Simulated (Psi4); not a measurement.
**HF/aug-cc-pV5Z (density fitting, sweep point 4) run of C2H2 (acetylene)**

Aim: the energy of C2H2 (acetylene). 

The results are computed with Psi4 1.11.

## Step 1: Starting point

C2H2: 4 atoms, total charge 0, spin state singlet. As SMILES, `C#C`. Geometry: relaxed at PBE0-D4/def2-TZVP.

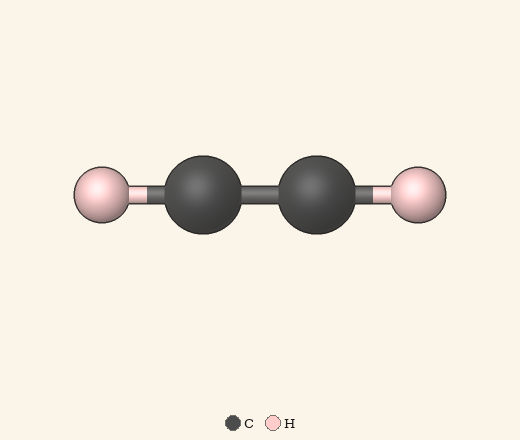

The structure, seen from a chosen angle (carbon dark grey, hydrogen pink).

## Step 2: The energy at HF/aug-cc-pV5Z (density fitting, sweep point 4)

input.in

```
memory 1.6 GB

molecule {
  C      0.155500    -0.542100     0.200400
  C     -0.155500     0.542100    -0.200400
  H      0.432200    -1.506500     0.556900
  H     -0.432200     1.506500    -0.556900
  symmetry c1
}

set basis aug-cc-pV5Z
set puream true
set scf_type df

E, wfn = energy("scf", return_wfn=True)
```

Launch:

```bash
psi4 input.in input.out -n 1
```

input.out:

```text
[...]
  Running in c1 symmetry.
[...]
  Nuclear repulsion =   24.845404811350292
[...]
  Multiplicity = 1
[...]
  Nalpha       = 7
  Nbeta        = 7
[...]
    Number of basis functions: 414
[...]
   @DF-RHF iter   1:   -76.80386906885940   -9.03971e-01   7.98300e-04 ADIIS/DIIS
[...]
   @DF-RHF iter   6:   -76.85598299913687   -5.45214e-08   1.02304e-07 DIIS
[...]
    Orbital Energies [Eh]
    ---------------------
    Doubly Occupied:
       1A    -11.240697     2A    -11.236731     3A     -1.031757
       4A     -0.765719     5A     -0.680753     6A     -0.412393
       7A     -0.412393
[...]
  @DF-RHF Final Energy:   -76.85598299913687
   => Energetics <=
    Nuclear Repulsion Energy =             24.8454048113502921
    One-Electron Energy =                -151.8418488511190390
    Two-Electron Energy =                  50.1404610406318767
    Total Energy =                        -76.8559829991368701
[...]
 Multipole Moments:
 ------------------------------------------------------------------------------------
     Multipole            Electronic (a.u.)      Nuclear  (a.u.)        Total (a.u.)
 ------------------------------------------------------------------------------------
 L = 1.  Multiply by 2.5417464519 to convert [e a0] to [Debye]
 Dipole X            :         -0.0000000            0.0000000           -0.0000000
 Dipole Y            :         -0.0000000            0.0000000           -0.0000000
 Dipole Z            :         -0.0000000            0.0000000           -0.0000000
 Magnitude           :                                                    0.0000000
[...]
```

Run time: 18 s. Hardware: 1 thread of AMD EPYC 7R43 (Zen 3), shared host; peak memory 1.2 GiB.

## Step 3: Summary of results

At HF/aug-cc-pV5Z (density fitting, sweep point 4):

| quantity | value |
| --- | --- |
| total energy | -76.85598 Eh |
| dipole moment | 0.00 D |
| HOMO energy | -11.22 eV |
| LUMO energy | 0.66 eV |
| HOMO–LUMO gap | 11.88 eV |
